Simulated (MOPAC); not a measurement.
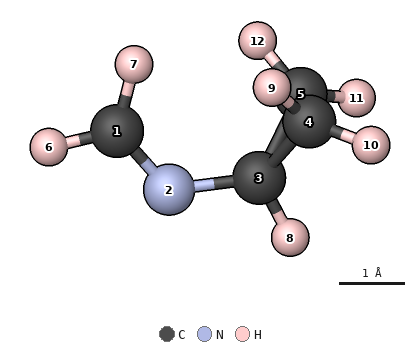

The input geometry (ball-and-stick view, seen at a tilt; atoms are numbered from 1 in the order of the input).

# C4H7N (charge +1): property calculation

C4H7N, charge +1, multiplicity 2, computed with MNDOD, unrestricted, COSMO solvent acetonitrile (MOPAC 23.2.5).

The geometry is that of the parent species in another charge or spin state. The geometry comes from this level: GFN2-xTB.

Input (job.mop):
```
MNDOD EPS=35.7 UHF CHARGE=1 MULLIK 1SCF DOUBLET BONDS AUX(PRECISION=6) THREADS=1
C4H7N, MNDOD

C     0.000000  0    0.000000  0    0.000000  0   0   0   0
N     1.254474  1    0.000000  0    0.000000  0   1   0   0
C     1.401820  1  123.729470  1    0.000000  0   2   1   0
C     1.513232  1  122.935840  1   36.216960  1   3   2   1
C     1.487229  1   60.555840  1 -111.524190  1   4   3   2
H     1.080314  1  117.576780  1 -179.956590  1   1   2   3
H     1.095275  1  116.167940  1 -179.913670  1   1   6   2
H     1.083911  1  110.190050  1 -179.706150  1   3   2   1
H     1.080052  1  118.551690  1 -106.672650  1   4   5   3
H     1.079240  1  113.879340  1  147.744330  1   4   9   5
H     1.079091  1  119.029010  1   -0.019950  1   5   4  10
H     1.079942  1  113.869760  1  147.525080  1   5  11   4
```

Launch command:
```bash
mopac job.mop
```

What the program printed:
```
MOPAC v23.2.5
MNDOD CALCULATION RESULTS

 *  MNDOD      - The MNDOD Hamiltonian to be used
 *  DOUBLET    - SPIN STATE DEFINED AS A DOUBLET
 *  UHF        - UNRESTRICTED HARTREE-FOCK CALCULATION
 *
 *
 *
 *                 CHARGE ON SYSTEM = +1
 *
 *
 *
 *  EPS=35.7   - USE COSMO IMPLICIT SOLVATION MODEL
 *  1SCF       - DO 1 SCF AND THEN STOP
 *  THREADS=1  - MULTI-THREADING NOT USED
 *  AUX        - OUTPUT AUXILIARY INFORMATION
 *  BONDS      - FINAL BOND-ORDER MATRIX TO BE PRINTED
 *  MULLIK     - THE MULLIKEN ANALYSIS TO BE PERFORMED
MNDOD EPS=35.7 UHF CHARGE=1 MULLIK 1SCF DOUBLET BONDS AUX(PRECISION=6) THREADS=1
 C4H7N, MNDOD

  ATOM    CHEMICAL      BOND LENGTH      BOND ANGLE     TWIST ANGLE
 NUMBER    SYMBOL       (ANGSTROMS)      (DEGREES)       (DEGREES)
   (I)                     NA:I           NB:NA:I       NC:NB:NA:I       NA    NB    NC
     1       C          0.00000000       0.0000000       0.0000000        0     0     0
     2       N          1.25447400  *    0.0000000       0.0000000        1     0     0
     3       C          1.40182000  *  123.7294700  *    0.0000000        2     1     0
     4       C          1.51323200  *  122.9358400  *   36.2169600  *     3     2     1
     5       C          1.48722900  *   60.5558400  * -111.5241900  *     4     3     2
     6       H          1.08031400  *  117.5767800  * -179.9565900  *     1     2     3
     7       H          1.09527500  *  116.1679400  * -179.9136700  *     1     6     2
     8       H          1.08391100  *  110.1900500  * -179.7061500  *     3     2     1
     9       H          1.08005200  *  118.5516900  * -106.6726500  *     4     5     3
    10       H          1.07924000  *  113.8793400  *  147.7443300  *     4     9     5
    11       H          1.07909100  *  119.0290100  *   -0.0199500  *     5     4    10
    12       H          1.07994200  *  113.8697600  *  147.5250800  *     5    11     4

          CARTESIAN COORDINATES

    NO.       ATOM           X           Y           Z

     1         C          0.0000      0.0000      0.0000
     2         N          1.2545      0.0000      0.0000
     3         C          2.0329      1.1658      0.0000
     4         C          1.6376      2.4191      0.7504
     5         C          1.6313      2.4248     -0.7368
     6         H         -0.5001     -0.9576      0.0007
     7         H         -0.6477      0.8832      0.0008
     8         H          3.0866      0.9121     -0.0052
     9         H          0.6912      2.4017      1.2705
    10         H          2.4138      2.9563      1.2735
    11         H          2.4031      2.9665     -1.2616
    12         H          0.6808      2.4120     -1.2493

           Empirical Formula: C4 H7 N  =    12 atoms

      MOLECULAR POINT GROUP   :   Cs

 DOUBLET STATE CALCULATION

          UHF CALCULATION, NO. OF ALPHA ELECTRONS =   14
                           NO. OF BETA  ELECTRONS =   13

 -------------------------------------------------------------------------------
 MNDOD EPS=35.7 UHF CHARGE=1 MULLIK 1SCF DOUBLET BONDS AUX(PRECISION=6) THREADS=1
 C4H7N, MNDOD

     1SCF WAS SPECIFIED, SO BFGS WAS NOT USED
     SCF FIELD WAS ACHIEVED

                              MNDOD CALCULATION

          FINAL HEAT OF FORMATION =        215.86921 KCAL/MOL =     903.19680 KJ/MOL
          VAN DER WAALS AREA      =        114.85 SQUARE ANGSTROMS

          DIELECTRIC ENERGY       =         -2.55547 EV
          COSMO AREA              =        114.85 SQUARE ANGSTROMS
          COSMO VOLUME            =        101.99 CUBIC ANGSTROMS

          IONIZATION POTENTIAL    =         11.924459 EV
          ALPHA SOMO LUMO (EV)    =        -12.057 -0.987
          BETA  SOMO LUMO (EV)    =        -11.924 -4.093
          NO. OF ALPHA ELECTRONS  =         14
          NO. OF BETA  ELECTRONS  =         13
          MOLECULAR WEIGHT        =         69.1060         POINT GROUP:  Cs

          MOLECULAR DIMENSIONS (Angstroms)

            Atom       Atom       Distance
            H    10    H     6     5.04273
            H     8    H     9     3.09451
            H    10    H    12     2.32539

          SCF CALCULATIONS        =          2

          WALL-CLOCK TIME         =      0.047 SECONDS
          COMPUTATION TIME        =      0.046 SECONDS

  ATOM    CHEMICAL      BOND LENGTH      BOND ANGLE     TWIST ANGLE
 NUMBER    SYMBOL       (ANGSTROMS)      (DEGREES)       (DEGREES)
   (I)                     NA:I           NB:NA:I       NC:NB:NA:I       NA    NB    NC
     1       C          0.00000000       0.0000000       0.0000000        0     0     0
     2       N          1.25447400  *    0.0000000       0.0000000        1     0     0
     3       C          1.40182000  *  123.7294700  *    0.0000000        2     1     0
     4       C          1.51323200  *  122.9358400  *   36.2169600  *     3     2     1
     5       C          1.48722900  *   60.5558400  * -111.5241900  *     4     3     2
     6       H          1.08031400  *  117.5767800  * -179.9565900  *     1     2     3
     7       H          1.09527500  *  116.1679400  * -179.9136700  *     1     6     2
     8       H          1.08391100  *  110.1900500  * -179.7061500  *     3     2     1
     9       H          1.08005200  *  118.5516900  * -106.6726500  *     4     5     3
    10       H          1.07924000  *  113.8793400  *  147.7443300  *     4     9     5
    11       H          1.07909100  *  119.0290100  *   -0.0199500  *     5     4    10
    12       H          1.07994200  *  113.8697600  *  147.5250800  *     5    11     4

                             CARTESIAN COORDINATES

   1    C        0.000000000     0.000000000     0.000000000
   2    N        1.254474000     0.000000000     0.000000000
   3    C        2.032865771     1.165849717     0.000000000
   4    C        1.637553258     2.419052728     0.750387443
   5    C        1.631305693     2.424805376    -0.736817309
   6    H       -0.500117160    -0.957580617     0.000725509
   7    H       -0.647727080     0.883219279     0.000811982
   8    H        3.086642758     0.912098073    -0.005217393
   9    H        0.691151357     2.401697514     1.270516812
  10    H        2.413765156     2.956305822     1.273467916
  11    H        2.403071833     2.966481617    -1.261604180
  12    H        0.680794772     2.411985632    -1.249300837

           Empirical Formula: C4 H7 N  =    12 atoms

      MOLECULAR POINT GROUP   :   Cs

          ALPHA EIGENVALUES
 -44.45177 -38.56210 -28.75018 -24.93573 -22.69869 -19.59297 -18.52529 -16.61430
 -16.32295 -15.12234 -14.36743 -13.88975 -12.61376 -12.05750  -0.98669   1.63576
   1.75557   2.63737   2.82949   3.28733   3.43665   3.48220   4.14793   4.16185
   4.68092   4.71413   4.97974

           BETA EIGENVALUES
 -44.01157 -37.92980 -28.31342 -24.83316 -21.86485 -19.00856 -17.56930 -16.15033
 -15.53507 -14.90622 -13.87151 -12.83494 -11.92446  -4.09266  -0.91110   1.92820
   1.95596   2.70826   3.05128   3.34354   3.48225   3.55637   4.19120   4.21052
   4.72797   4.88544   5.51902

              NET ATOMIC CHARGES AND DIPOLE CONTRIBUTIONS

  ATOM NO.   TYPE          CHARGE      No. of ELECS.   s-Pop       p-Pop
    1          C           0.222150        3.7778     1.26645     2.51140
    2          N           0.088983        4.9110     1.55508     3.35594
    3          C          -0.067672        4.0677     1.21107     2.85660
    4          C          -0.016408        4.0164     1.21853     2.79788
    5          C          -0.015324        4.0153     1.21850     2.79682
    6          H           0.167083        0.8329     0.83292
    7          H           0.197737        0.8023     0.80226
    8          H           0.133386        0.8666     0.86661
    9          H           0.065376        0.9346     0.93462
   10          H           0.079613        0.9204     0.92039
   11          H           0.079874        0.9201     0.92013
   12          H           0.065202        0.9348     0.93480
 DIPOLE           X         Y         Z       TOTAL
 POINT-CHG.    -3.354    -2.143    -0.010     3.980
 HYBRID         0.054    -0.405     0.001     0.409
 SUM           -3.300    -2.548    -0.008     4.169

          ATOMIC ORBITAL ELECTRON POPULATIONS

     Atom    s        px        py        pz
    1  C   1.26645   0.82836   1.01425   0.66879
    2  N   1.55508   1.04325   0.96435   1.34834
    3  C   1.21107   0.96218   0.75439   1.14004
    4  C   1.21853   0.97701   0.89632   0.92455
    5  C   1.21850   0.97652   0.89413   0.92618
    6  H   0.83292
    7  H   0.80226
    8  H   0.86661
    9  H   0.93462
   10  H   0.92039
   11  H   0.92013
   12  H   0.93480

                    (SZ)    =    0.500000
                    (S**2)  =    0.786716

          ATOMIC ORBITAL SPIN POPULATIONS

    Atom   Total    s     px     py     pz
         Atomic
    1  C -0.1852 -0.014  0.008 -0.020 -0.160
    2  N  0.8907  0.130  0.140  0.473  0.148
    3  C -0.0077 -0.005 -0.027  0.048 -0.024
    4  C  0.0659  0.003  0.007  0.054  0.002
    5  C  0.0686  0.003  0.007  0.056  0.002
    6  H  0.0483  0.048
    7  H  0.1120  0.112
    8  H  0.0189  0.019
    9  H -0.0029 -0.003
   10  H -0.0027 -0.003
   11  H -0.0028 -0.003
   12  H -0.0031 -0.003

          BONDING CONTRIBUTION OF EACH ALPHA M.O.

  0.7865  0.7679  0.8282  0.8844  0.7761  0.9167  0.8972  1.0061  0.7561  1.0214
  0.8742  1.0436  0.9705  0.9892 -0.7496 -0.9574 -1.0390 -0.9558 -0.9687 -0.9841
 -0.9105 -0.9703 -0.9563 -0.9687 -1.0590 -1.0052 -0.9936

          BONDING CONTRIBUTION OF EACH BETA  M.O.

  0.8178  0.8250  0.8925  0.8896  0.9393  1.1067  1.1027  1.0907  0.9290  1.0460
  1.0435  1.0722  1.0184 -0.5693 -0.9576 -0.8569 -0.9801 -0.8843 -0.8861 -0.9292
 -0.9143 -0.8986 -0.9678 -0.9423 -1.0627 -1.0207 -0.9035

            (VALENCIES)   BOND ORDERS

     1  C     (3.759)     2  N 1.844     6  H 0.928     7  H 0.882     3  C 0.026     4  C 0.023     5  C 0.023

     2  N     (3.534)     1  C 1.844     3  C 0.944     6  H 0.018     5  C 0.016     4  C 0.015     7  H 0.015
                          8  H 0.013

     3  C     (3.848)     8  H 0.955     4  C 0.946     5  C 0.944     2  N 0.944     1  C 0.026

     4  C     (3.915)     5  C 0.988    10  H 0.986     9  H 0.985     3  C 0.946     1  C 0.023     2  N 0.015

     5  C     (3.914)     4  C 0.988    11  H 0.986    12  H 0.985     3  C 0.944     1  C 0.023     2  N 0.016

     6  H     (0.972)     1  C 0.928     2  N 0.018

     7  H     (0.961)     1  C 0.882     2  N 0.015

     8  H     (0.982)     3  C 0.955     2  N 0.013

     9  H     (0.996)     4  C 0.985

    10  H     (0.994)     4  C 0.986

    11  H     (0.994)     5  C 0.986

    12  H     (0.996)     5  C 0.985

           MULLIKEN POPULATION ANALYSIS

        MULLIKEN POPULATIONS AND CHARGES

      NO.  ATOM   POPULATION      CHARGE
        1    C     3.831664      0.168336
        2    N     5.020771     -0.020771
        3    C     4.105726     -0.105726
        4    C     4.094445     -0.094445
        5    C     4.093462     -0.093462
        6    H     0.771278      0.228722
        7    H     0.742189      0.257811
        8    H     0.809623      0.190377
        9    H     0.891512      0.108488
       10    H     0.873981      0.126019
       11    H     0.873634      0.126366
       12    H     0.891714      0.108286

 *                    *
 * JOB ENDED NORMALLY *
 *                    *

 TOTAL JOB TIME:             0.05 SECONDS

 == MOPAC DONE ==
```

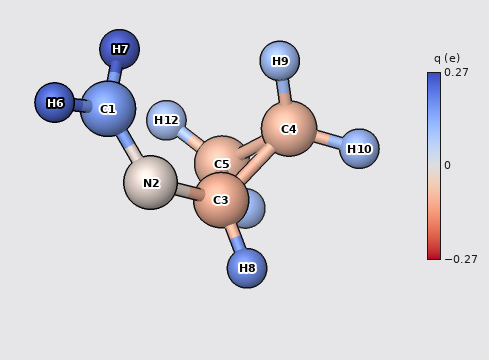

Mulliken charges, as the colour of each atom (ball-and-stick view, seen at a tilt; atoms are numbered from 1 in the order of the input). By element: C −0.11 to +0.17, N −0.02 and H +0.11 to +0.26 e.

Key numbers:

- outcome: converged
- heat of formation: 215.87 kcal/mol
- basis functions: 27
- ⟨S²⟩: 0.787
- hardware: 1 thread of Arm Neoverse N1, 98 GiB of memory available, shared host
- peak memory: 0.072 GiB

Remarks:

MOPAC's energies along a path are heats of formation.
